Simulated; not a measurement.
Molecular dynamics, with input and output: BH2OF3 (part 1 of 4)

BH2OF3, computed with RKS revPBE-D4/def2-SVP.

It belongs to a series of runs on one base structure; here: dynamics from the highest image of the converged band. Figures and captions count atoms from 1; the log counts them from 0 in places.

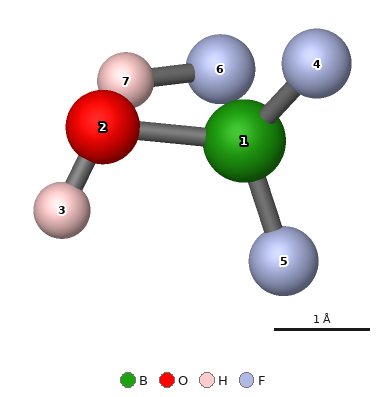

*The starting structure (ball-and-stick view, seen at a tilt; atoms are numbered from 1 in the order of the input).*

Bond lengths as drawn: B–F 1.34 to 1.35 Å, B–O 1.51 Å, F–H 1.13 Å and H–O 0.98 Å.

The input
```yaml
crystal:
  periodic: [false, false, false]
  atoms:
    - { symbol: B, position_ang: [0.002971, 0.135493, 0.110749] }
    - { symbol: O, position_ang: [0.014237, -0.083534, 1.606241] }
    - { symbol: H, position_ang: [-0.8587, -0.407799, 1.901456] }
    - { symbol: F, position_ang: [1.141932, -0.188453, -0.519547] }
    - { symbol: F, position_ang: [-1.182987, -0.117074, -0.486301] }
    - { symbol: F, position_ang: [0.068477, 1.783483, 0.468101] }
    - { symbol: H, position_ang: [0.027673, 1.200085, 1.437402] }
basis:
  gaussian: { orbitals: def2-SVP }
hamiltonian:
  xc: revpbe
  dispersion: d4
md:
  timestep: 0.5
  n_steps: 200
  ensemble: nve
  temperature: 100.0
  initial_velocities: maxwell_boltzmann
  seed: 7998
```

Run on 1 thread of Arm Neoverse N1, 24 GiB of memory available, shared host.

Command:
```bash
dft run input.yaml --threads 1 --pin off --max-ram 2048MiB --backend cpu --events-out ev --progress --plain --runs-dir out
```

What the program printed
```
Engine: dft, aarch64-unknown-linux-gnu
Functional definition: revPBE
  parameter kappa = 1.245
  parameter beta = 0.06672455060314922
  exchange = pbe_x(kappa = kappa, mu = beta*pi^2/3)
  correlation = pbe_c(beta = beta)
857 factors; their error is unknown
mean field evaluation 1: about -10893.5319 eV, gradient 5.8e1 eV
mean field evaluation 2: about -10883.6173 eV, gradient 9.6e1 eV
mean field evaluation 4: about -10898.6425 eV, gradient 3.9e0 eV
mean field evaluation 8: about -10898.6667 eV, gradient 1.0e-1 eV
mean field -10898.62576135 eV, -400.5171093759 hartree, gradient 8.3e-5 eV, S^2 0.000000; 0 other end points of the search recorded, 0 dependent functions left out
the calculation of the forces begins
reference -10898.62579408 eV, -400.5171105787 hartree; 21, 21 occupied and 59, 59 virtual orbitals, 857 factors
md step     0: t =     0.00 fs  T =   100.0 K  F+E_penalty+E_count = -10898.96050246 eV  E_kin = 0.064630 eV  conserved = -10898.89587246 eV  (23 SCF iters)
these checks for a lower state are left out or cut short: starts, cluster_reference, orbital_swaps, neighbouring_geometries, increment
857 factors; their error is unknown
mean field evaluation 16: about -10898.6640 eV, gradient 7.9e-1 eV
mean field -10898.62570732 eV, -400.5171073902 hartree, gradient 1.6e-5 eV, S^2 0.000000; 0 other end points of the search recorded, 0 dependent functions left out
the calculation of the forces begins
reference -10898.62574005 eV, -400.5171085931 hartree; 21, 21 occupied and 59, 59 virtual orbitals, 857 factors
md step     1: t =     0.50 fs  T =    99.6 K  F+E_penalty+E_count = -10898.96025185 eV  E_kin = 0.064393 eV  conserved = -10898.89585877 eV  (27 SCF iters)
[... from here on the SCF iterations and repeated set-up lines of each step are left out, up to the last step ...]
md step     2: t =     1.00 fs  T =    98.7 K  F+E_penalty+E_count = -10898.95961116 eV  E_kin = 0.063771 eV  conserved = -10898.89583982 eV  (27 SCF iters)
md step     3: t =     1.50 fs  T =    97.5 K  F+E_penalty+E_count = -10898.95884718 eV  E_kin = 0.063027 eV  conserved = -10898.89582059 eV  (27 SCF iters)
md step     4: t =     2.00 fs  T =    96.6 K  F+E_penalty+E_count = -10898.95823855 eV  E_kin = 0.062433 eV  conserved = -10898.89580530 eV  (27 SCF iters)
md step     5: t =     2.50 fs  T =    96.3 K  F+E_penalty+E_count = -10898.95800372 eV  E_kin = 0.062206 eV  conserved = -10898.89579726 eV  (28 SCF iters)
md step     6: t =     3.00 fs  T =    96.6 K  F+E_penalty+E_count = -10898.95825867 eV  E_kin = 0.062464 eV  conserved = -10898.89579515 eV  (28 SCF iters)
md step     7: t =     3.50 fs  T =    97.8 K  F+E_penalty+E_count = -10898.95903193 eV  E_kin = 0.063236 eV  conserved = -10898.89579557 eV  (28 SCF iters)
md step     8: t =     4.00 fs  T =    99.8 K  F+E_penalty+E_count = -10898.96031933 eV  E_kin = 0.064525 eV  conserved = -10898.89579397 eV  (28 SCF iters)
md step     9: t =     4.50 fs  T =   102.7 K  F+E_penalty+E_count = -10898.96215197 eV  E_kin = 0.066364 eV  conserved = -10898.89578747 eV  (28 SCF iters)
md step    10: t =     5.00 fs  T =   106.6 K  F+E_penalty+E_count = -10898.96464062 eV  E_kin = 0.068865 eV  conserved = -10898.89577601 eV  (28 SCF iters, 3 dispersion substeps)
md step    11: t =     5.50 fs  T =   111.7 K  F+E_penalty+E_count = -10898.96797790 eV  E_kin = 0.072216 eV  conserved = -10898.89576201 eV  (28 SCF iters, 3 dispersion substeps)
md step    12: t =     6.00 fs  T =   118.6 K  F+E_penalty+E_count = -10898.97240087 eV  E_kin = 0.076652 eV  conserved = -10898.89574927 eV  (28 SCF iters, 3 dispersion substeps)
md step    13: t =     6.50 fs  T =   127.5 K  F+E_penalty+E_count = -10898.97813394 eV  E_kin = 0.082392 eV  conserved = -10898.89574169 eV  (28 SCF iters, 3 dispersion substeps)
md step    14: t =     7.00 fs  T =   138.6 K  F+E_penalty+E_count = -10898.98533528 eV  E_kin = 0.089595 eV  conserved = -10898.89574015 eV  (28 SCF iters, 3 dispersion substeps)
md step    15: t =     7.50 fs  T =   152.1 K  F+E_penalty+E_count = -10898.99407418 eV  E_kin = 0.098330 eV  conserved = -10898.89574455 eV  (28 SCF iters, 3 dispersion substeps)
md step    16: t =     8.00 fs  T =   168.0 K  F+E_penalty+E_count = -10899.00433970 eV  E_kin = 0.108587 eV  conserved = -10898.89575254 eV  (25 SCF iters, 3 dispersion substeps)
md step    17: t =     8.50 fs  T =   186.2 K  F+E_penalty+E_count = -10899.01608164 eV  E_kin = 0.120321 eV  conserved = -10898.89576082 eV  (28 SCF iters, 3 dispersion substeps)
md step    18: t =     9.00 fs  T =   206.6 K  F+E_penalty+E_count = -10899.02926540 eV  E_kin = 0.133499 eV  conserved = -10898.89576659 eV  (28 SCF iters, 3 dispersion substeps)
md step    19: t =     9.50 fs  T =   229.2 K  F+E_penalty+E_count = -10899.04391829 eV  E_kin = 0.148150 eV  conserved = -10898.89576823 eV  (28 SCF iters, 3 dispersion substeps)
md step    20: t =    10.00 fs  T =   254.3 K  F+E_penalty+E_count = -10899.06015138 eV  E_kin = 0.164385 eV  conserved = -10898.89576625 eV  (28 SCF iters, 3 dispersion substeps)
md step    21: t =    10.50 fs  T =   282.2 K  F+E_penalty+E_count = -10899.07815006 eV  E_kin = 0.182388 eV  conserved = -10898.89576181 eV  (28 SCF iters, 3 dispersion substeps)
md step    22: t =    11.00 fs  T =   313.2 K  F+E_penalty+E_count = -10899.09814636 eV  E_kin = 0.202390 eV  conserved = -10898.89575609 eV  (28 SCF iters, 3 dispersion substeps)
md step    23: t =    11.50 fs  T =   347.6 K  F+E_penalty+E_count = -10899.12038717 eV  E_kin = 0.224637 eV  conserved = -10898.89575007 eV  (27 SCF iters, 3 dispersion substeps)
md step    24: t =    12.00 fs  T =   385.8 K  F+E_penalty+E_count = -10899.14510205 eV  E_kin = 0.249356 eV  conserved = -10898.89574598 eV  (27 SCF iters, 3 dispersion substeps)
md step    25: t =    12.50 fs  T =   428.1 K  F+E_penalty+E_count = -10899.17245305 eV  E_kin = 0.276704 eV  conserved = -10898.89574944 eV  (27 SCF iters, 3 dispersion substeps)
md step    26: t =    13.00 fs  T =   474.5 K  F+E_penalty+E_count = -10899.20244419 eV  E_kin = 0.306675 eV  conserved = -10898.89576883 eV  (27 SCF iters, 3 dispersion substeps)
md step    27: t =    13.50 fs  T =   524.5 K  F+E_penalty+E_count = -10899.23480145 eV  E_kin = 0.338990 eV  conserved = -10898.89581103 eV  (27 SCF iters, 3 dispersion substeps)
md step    28: t =    14.00 fs  T =   577.1 K  F+E_penalty+E_count = -10899.26888654 eV  E_kin = 0.373011 eV  conserved = -10898.89587523 eV  (27 SCF iters, 3 dispersion substeps)
md step    29: t =    14.50 fs  T =   630.9 K  F+E_penalty+E_count = -10899.30373065 eV  E_kin = 0.407781 eV  conserved = -10898.89594969 eV  (27 SCF iters, 3 dispersion substeps)
md step    30: t =    15.00 fs  T =   684.2 K  F+E_penalty+E_count = -10899.33822822 eV  E_kin = 0.442213 eV  conserved = -10898.89601539 eV  (26 SCF iters, 3 dispersion substeps)
md step    31: t =    15.50 fs  T =   735.5 K  F+E_penalty+E_count = -10899.37143350 eV  E_kin = 0.475378 eV  conserved = -10898.89605513 eV  (26 SCF iters, 3 dispersion substeps)
md step    32: t =    16.00 fs  T =   784.1 K  F+E_penalty+E_count = -10899.40282621 eV  E_kin = 0.506765 eV  conserved = -10898.89606110 eV  (26 SCF iters, 3 dispersion substeps)
md step    33: t =    16.50 fs  T =   829.9 K  F+E_penalty+E_count = -10899.43242212 eV  E_kin = 0.536383 eV  conserved = -10898.89603959 eV  (26 SCF iters, 3 dispersion substeps)
md step    34: t =    17.00 fs  T =   873.7 K  F+E_penalty+E_count = -10899.46067299 eV  E_kin = 0.564665 eV  conserved = -10898.89600849 eV  (26 SCF iters, 3 dispersion substeps)
md step    35: t =    17.50 fs  T =   916.3 K  F+E_penalty+E_count = -10899.48819353 eV  E_kin = 0.592204 eV  conserved = -10898.89598976 eV  (25 SCF iters, 3 dispersion substeps)
md step    36: t =    18.00 fs  T =   958.4 K  F+E_penalty+E_count = -10899.51541272 eV  E_kin = 0.619409 eV  conserved = -10898.89600407 eV  (26 SCF iters, 3 dispersion substeps)
md step    37: t =    18.50 fs  T =   999.8 K  F+E_penalty+E_count = -10899.54225057 eV  E_kin = 0.646187 eV  conserved = -10898.89606368 eV  (26 SCF iters, 3 dispersion substeps)
md step    38: t =    19.00 fs  T =  1039.4 K  F+E_penalty+E_count = -10899.56792162 eV  E_kin = 0.671753 eV  conserved = -10898.89616859 eV  (26 SCF iters, 3 dispersion substeps)
md step    39: t =    19.50 fs  T =  1074.8 K  F+E_penalty+E_count = -10899.59093969 eV  E_kin = 0.694637 eV  conserved = -10898.89630220 eV  (26 SCF iters, 3 dispersion substeps)
md step    40: t =    20.00 fs  T =  1103.1 K  F+E_penalty+E_count = -10899.60937736 eV  E_kin = 0.712943 eV  conserved = -10898.89643422 eV  (26 SCF iters, 3 dispersion substeps)
md step    41: t =    20.50 fs  T =  1121.5 K  F+E_penalty+E_count = -10899.62135298 eV  E_kin = 0.724828 eV  conserved = -10898.89652521 eV  (26 SCF iters, 3 dispersion substeps)
md step    42: t =    21.00 fs  T =  1128.1 K  F+E_penalty+E_count = -10899.62562824 eV  E_kin = 0.729083 eV  conserved = -10898.89654531 eV  (26 SCF iters, 3 dispersion substeps)
md step    43: t =    21.50 fs  T =  1122.6 K  F+E_penalty+E_count = -10899.62205763 eV  E_kin = 0.725565 eV  conserved = -10898.89649228 eV  (26 SCF iters, 3 dispersion substeps)
md step    44: t =    22.00 fs  T =  1106.6 K  F+E_penalty+E_count = -10899.61161549 eV  E_kin = 0.715216 eV  conserved = -10898.89639931 eV  (26 SCF iters, 3 dispersion substeps)
md step    45: t =    22.50 fs  T =  1082.4 K  F+E_penalty+E_count = -10899.59590008 eV  E_kin = 0.699583 eV  conserved = -10898.89631701 eV  (26 SCF iters, 3 dispersion substeps)
md step    46: t =    23.00 fs  T =  1052.3 K  F+E_penalty+E_count = -10899.57637937 eV  E_kin = 0.680100 eV  conserved = -10898.89627951 eV  (26 SCF iters, 3 dispersion substeps)
md step    47: t =    23.50 fs  T =  1017.5 K  F+E_penalty+E_count = -10899.55389293 eV  E_kin = 0.657616 eV  conserved = -10898.89627695 eV  (26 SCF iters, 3 dispersion substeps)
md step    48: t =    24.00 fs  T =   978.7 K  F+E_penalty+E_count = -10899.52879182 eV  E_kin = 0.632529 eV  conserved = -10898.89626292 eV  (26 SCF iters, 3 dispersion substeps)
md step    49: t =    24.50 fs  T =   936.7 K  F+E_penalty+E_count = -10899.50160846 eV  E_kin = 0.605418 eV  conserved = -10898.89619025 eV  (26 SCF iters, 3 dispersion substeps)
md step    50: t =    25.00 fs  T =   893.9 K  F+E_penalty+E_count = -10899.47374762 eV  E_kin = 0.577705 eV  conserved = -10898.89604290 eV  (26 SCF iters, 3 dispersion substeps)
md step    51: t =    25.50 fs  T =   853.9 K  F+E_penalty+E_count = -10899.44771802 eV  E_kin = 0.551873 eV  conserved = -10898.89584463 eV  (26 SCF iters, 3 dispersion substeps)
md step    52: t =    26.00 fs  T =   821.8 K  F+E_penalty+E_count = -10899.42676605 eV  E_kin = 0.531121 eV  conserved = -10898.89564495 eV  (26 SCF iters, 3 dispersion substeps)
md step    53: t =    26.50 fs  T =   802.4 K  F+E_penalty+E_count = -10899.41410845 eV  E_kin = 0.518610 eV  conserved = -10898.89549844 eV  (26 SCF iters, 3 dispersion substeps)
md step    54: t =    27.00 fs  T =   799.4 K  F+E_penalty+E_count = -10899.41208351 eV  E_kin = 0.516637 eV  conserved = -10898.89544666 eV  (26 SCF iters, 3 dispersion substeps)
md step    55: t =    27.50 fs  T =   813.8 K  F+E_penalty+E_count = -10899.42149544 eV  E_kin = 0.525987 eV  conserved = -10898.89550847 eV  (25 SCF iters, 3 dispersion substeps)
md step    56: t =    28.00 fs  T =   844.3 K  F+E_penalty+E_count = -10899.44131609 eV  E_kin = 0.545640 eV  conserved = -10898.89567601 eV  (26 SCF iters, 3 dispersion substeps)
md step    57: t =    28.50 fs  T =   886.4 K  F+E_penalty+E_count = -10899.46881766 eV  E_kin = 0.572904 eV  conserved = -10898.89591396 eV  (26 SCF iters, 3 dispersion substeps)
md step    58: t =    29.00 fs  T =   934.5 K  F+E_penalty+E_count = -10899.50013936 eV  E_kin = 0.603974 eV  conserved = -10898.89616522 eV  (26 SCF iters, 3 dispersion substeps)
md step    59: t =    29.50 fs  T =   982.2 K  F+E_penalty+E_count = -10899.53119200 eV  E_kin = 0.634826 eV  conserved = -10898.89636566 eV  (26 SCF iters, 3 dispersion substeps)
md step    60: t =    30.00 fs  T =  1024.6 K  F+E_penalty+E_count = -10899.55866131 eV  E_kin = 0.662193 eV  conserved = -10898.89646786 eV  (26 SCF iters, 3 dispersion substeps)
md step    61: t =    30.50 fs  T =  1058.7 K  F+E_penalty+E_count = -10899.58072915 eV  E_kin = 0.684260 eV  conserved = -10898.89646877 eV  (26 SCF iters, 3 dispersion substeps)
md step    62: t =    31.00 fs  T =  1084.2 K  F+E_penalty+E_count = -10899.59712157 eV  E_kin = 0.700705 eV  conserved = -10898.89641632 eV  (26 SCF iters, 3 dispersion substeps)
md step    63: t =    31.50 fs  T =  1101.7 K  F+E_penalty+E_count = -10899.60839565 eV  E_kin = 0.712015 eV  conserved = -10898.89638110 eV  (26 SCF iters, 3 dispersion substeps)
md step    64: t =    32.00 fs  T =  1111.7 K  F+E_penalty+E_count = -10899.61489437 eV  E_kin = 0.718488 eV  conserved = -10898.89640625 eV  (26 SCF iters, 3 dispersion substeps)
md step    65: t =    32.50 fs  T =  1113.5 K  F+E_penalty+E_count = -10899.61611585 eV  E_kin = 0.719642 eV  conserved = -10898.89647424 eV  (25 SCF iters, 3 dispersion substeps)
md step    66: t =    33.00 fs  T =  1105.4 K  F+E_penalty+E_count = -10899.61097280 eV  E_kin = 0.714450 eV  conserved = -10898.89652241 eV  (25 SCF iters, 3 dispersion substeps)
md step    67: t =    33.50 fs  T =  1086.5 K  F+E_penalty+E_count = -10899.59871594 eV  E_kin = 0.702225 eV  conserved = -10898.89649142 eV  (24 SCF iters, 3 dispersion substeps)
md step    68: t =    34.00 fs  T =  1057.5 K  F+E_penalty+E_count = -10899.57981976 eV  E_kin = 0.683456 eV  conserved = -10898.89636411 eV  (25 SCF iters, 3 dispersion substeps)
md step    69: t =    34.50 fs  T =  1021.3 K  F+E_penalty+E_count = -10899.55625875 eV  E_kin = 0.660091 eV  conserved = -10898.89616769 eV  (25 SCF iters, 3 dispersion substeps)
md step    70: t =    35.00 fs  T =   982.7 K  F+E_penalty+E_count = -10899.53109717 eV  E_kin = 0.635143 eV  conserved = -10898.89595444 eV  (25 SCF iters, 3 dispersion substeps)
md step    71: t =    35.50 fs  T =   946.8 K  F+E_penalty+E_count = -10899.50768073 eV  E_kin = 0.611904 eV  conserved = -10898.89577656 eV  (25 SCF iters, 3 dispersion substeps)
md step    72: t =    36.00 fs  T =   917.7 K  F+E_penalty+E_count = -10899.48880736 eV  E_kin = 0.593136 eV  conserved = -10898.89567091 eV  (25 SCF iters, 3 dispersion substeps)
md step    73: t =    36.50 fs  T =   898.2 K  F+E_penalty+E_count = -10899.47613828 eV  E_kin = 0.580487 eV  conserved = -10898.89565093 eV  (26 SCF iters, 3 dispersion substeps)
md step    74: t =    37.00 fs  T =   888.6 K  F+E_penalty+E_count = -10899.46997992 eV  E_kin = 0.574274 eV  conserved = -10898.89570562 eV  (26 SCF iters, 3 dispersion substeps)
md step    75: t =    37.50 fs  T =   887.6 K  F+E_penalty+E_count = -10899.46946436 eV  E_kin = 0.573663 eV  conserved = -10898.89580138 eV  (25 SCF iters, 3 dispersion substeps)
md step    76: t =    38.00 fs  T =   893.1 K  F+E_penalty+E_count = -10899.47308725 eV  E_kin = 0.577197 eV  conserved = -10898.89589059 eV  (26 SCF iters, 3 dispersion substeps)
md step    77: t =    38.50 fs  T =   902.9 K  F+E_penalty+E_count = -10899.47946084 eV  E_kin = 0.583533 eV  conserved = -10898.89592784 eV  (26 SCF iters, 3 dispersion substeps)
md step    78: t =    39.00 fs  T =   916.2 K  F+E_penalty+E_count = -10899.48801133 eV  E_kin = 0.592117 eV  conserved = -10898.89589416 eV  (26 SCF iters, 3 dispersion substeps)
md step    79: t =    39.50 fs  T =   933.7 K  F+E_penalty+E_count = -10899.49925136 eV  E_kin = 0.603436 eV  conserved = -10898.89581550 eV  (26 SCF iters, 3 dispersion substeps)
md step    80: t =    40.00 fs  T =   957.1 K  F+E_penalty+E_count = -10899.51435797 eV  E_kin = 0.618600 eV  conserved = -10898.89575766 eV  (26 SCF iters, 3 dispersion substeps)
md step    81: t =    40.50 fs  T =   987.7 K  F+E_penalty+E_count = -10899.53416241 eV  E_kin = 0.638374 eV  conserved = -10898.89578804 eV  (26 SCF iters, 3 dispersion substeps)
md step    82: t =    41.00 fs  T =  1024.6 K  F+E_penalty+E_count = -10899.55813356 eV  E_kin = 0.662206 eV  conserved = -10898.89592728 eV  (26 SCF iters, 3 dispersion substeps)
md step    83: t =    41.50 fs  T =  1064.4 K  F+E_penalty+E_count = -10899.58406467 eV  E_kin = 0.687931 eV  conserved = -10898.89613320 eV  (26 SCF iters, 3 dispersion substeps)
md step    84: t =    42.00 fs  T =  1102.2 K  F+E_penalty+E_count = -10899.60871215 eV  E_kin = 0.712384 eV  conserved = -10898.89632859 eV  (24 SCF iters, 3 dispersion substeps)
md step    85: t =    42.50 fs  T =  1133.4 K  F+E_penalty+E_count = -10899.62896535 eV  E_kin = 0.732515 eV  conserved = -10898.89645069 eV  (25 SCF iters, 3 dispersion substeps)
md step    86: t =    43.00 fs  T =  1154.8 K  F+E_penalty+E_count = -10899.64282380 eV  E_kin = 0.746344 eV  conserved = -10898.89648029 eV  (26 SCF iters, 3 dispersion substeps)
md step    87: t =    43.50 fs  T =  1165.5 K  F+E_penalty+E_count = -10899.64972850 eV  E_kin = 0.753290 eV  conserved = -10898.89643828 eV  (25 SCF iters, 3 dispersion substeps)
md step    88: t =    44.00 fs  T =  1166.5 K  F+E_penalty+E_count = -10899.65026482 eV  E_kin = 0.753900 eV  conserved = -10898.89636496 eV  (25 SCF iters, 3 dispersion substeps)
md step    89: t =    44.50 fs  T =  1159.3 K  F+E_penalty+E_count = -10899.64554094 eV  E_kin = 0.749241 eV  conserved = -10898.89630031 eV  (25 SCF iters, 3 dispersion substeps)
md step    90: t =    45.00 fs  T =  1145.4 K  F+E_penalty+E_count = -10899.63656269 eV  E_kin = 0.740294 eV  conserved = -10898.89626866 eV  (25 SCF iters, 3 dispersion substeps)
md step    91: t =    45.50 fs  T =  1125.7 K  F+E_penalty+E_count = -10899.62382647 eV  E_kin = 0.727550 eV  conserved = -10898.89627685 eV  (26 SCF iters, 3 dispersion substeps)
md step    92: t =    46.00 fs  T =  1100.0 K  F+E_penalty+E_count = -10899.60721471 eV  E_kin = 0.710904 eV  conserved = -10898.89631063 eV  (26 SCF iters, 3 dispersion substeps)
md step    93: t =    46.50 fs  T =  1067.4 K  F+E_penalty+E_count = -10899.58622376 eV  E_kin = 0.689886 eV  conserved = -10898.89633801 eV  (25 SCF iters, 3 dispersion substeps)
md step    94: t =    47.00 fs  T =  1027.6 K  F+E_penalty+E_count = -10899.56047576 eV  E_kin = 0.664159 eV  conserved = -10898.89631688 eV  (25 SCF iters, 3 dispersion substeps)
md step    95: t =    47.50 fs  T =   981.2 K  F+E_penalty+E_count = -10899.53037462 eV  E_kin = 0.634162 eV  conserved = -10898.89621249 eV  (26 SCF iters, 3 dispersion substeps)
md step    96: t =    48.00 fs  T =   930.8 K  F+E_penalty+E_count = -10899.49762721 eV  E_kin = 0.601606 eV  conserved = -10898.89602104 eV  (25 SCF iters, 3 dispersion substeps)
md step    97: t =    48.50 fs  T =   881.1 K  F+E_penalty+E_count = -10899.46526905 eV  E_kin = 0.569483 eV  conserved = -10898.89578635 eV  (25 SCF iters, 3 dispersion substeps)
md step    98: t =    49.00 fs  T =   837.7 K  F+E_penalty+E_count = -10899.43696655 eV  E_kin = 0.541378 eV  conserved = -10898.89558849 eV  (25 SCF iters, 3 dispersion substeps)
md step    99: t =    49.50 fs  T =   805.0 K  F+E_penalty+E_count = -10899.41579161 eV  E_kin = 0.520292 eV  conserved = -10898.89549998 eV  (25 SCF iters, 3 dispersion substeps)
md step   100: t =    50.00 fs  T =   785.4 K  F+E_penalty+E_count = -10899.40313074 eV  E_kin = 0.507593 eV  conserved = -10898.89553793 eV  (27 SCF iters, 3 dispersion substeps)
md step   101: t =    50.50 fs  T =   777.9 K  F+E_penalty+E_count = -10899.39842715 eV  E_kin = 0.502773 eV  conserved = -10898.89565459 eV  (27 SCF iters, 3 dispersion substeps)
```

Run time: the revPBE-D4/def2-SVP dynamics run behind this (7 atoms in its input) took 9.2 min (wall time) on one thread of Arm Neoverse N1. The machine was shared, so the time is rough. The program was a development build.
